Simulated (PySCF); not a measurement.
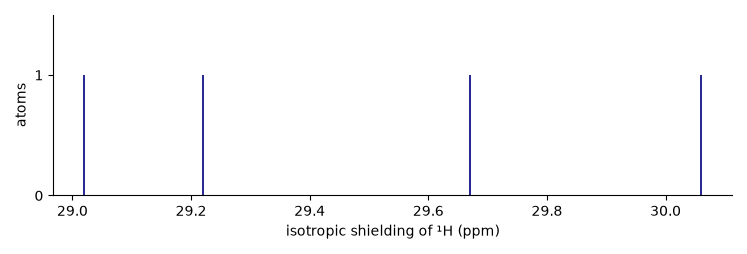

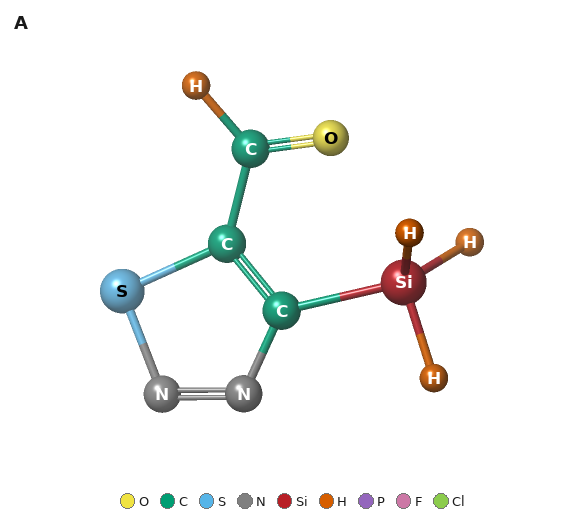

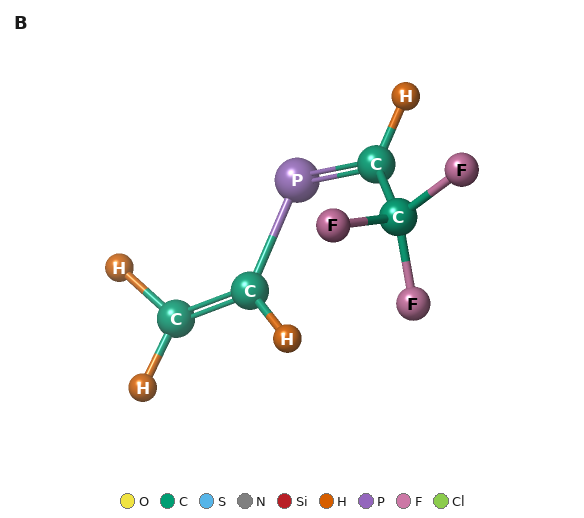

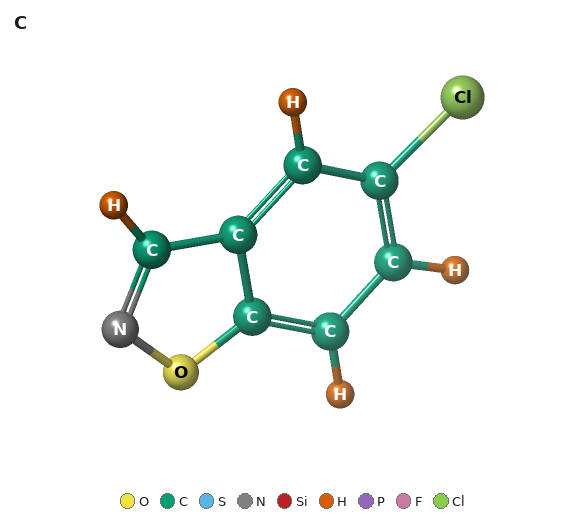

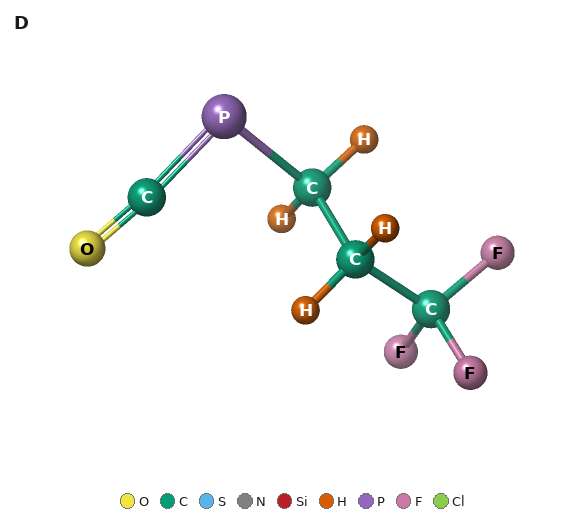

The sticks are computed shieldings of one of the molecules, for one fixed geometry (GFN2-xTB) with near-equal lines merged to their mean. Low shielding means a high chemical shift. Method: GIAO PBE0/pcSseg-1 NMR shielding, non-relativistic, gas phase (PySCF 2.14.0).

Question: Match the spectrum to a structure.

Answer: D, `O=C=PCCC(F)(F)F`. Its 4 H atoms give lines at 29.02, 29.22, 29.67, 30.06 ppm.

The geometry is semi-empirical. Around P such bond lengths and angles can be off by a tenth of an ångström or more and by several degrees, and values that hang on the shape move with them.

Cost: 4 timed runs behind this (PBE0/pcSseg-1 NMR shielding; inputs of 12 to 14 atoms) took 22 to 51 s of wall time each, on one thread of various Arm Neoverse and Intel Xeon processors. The hosts were shared with other jobs, which can slow a run.
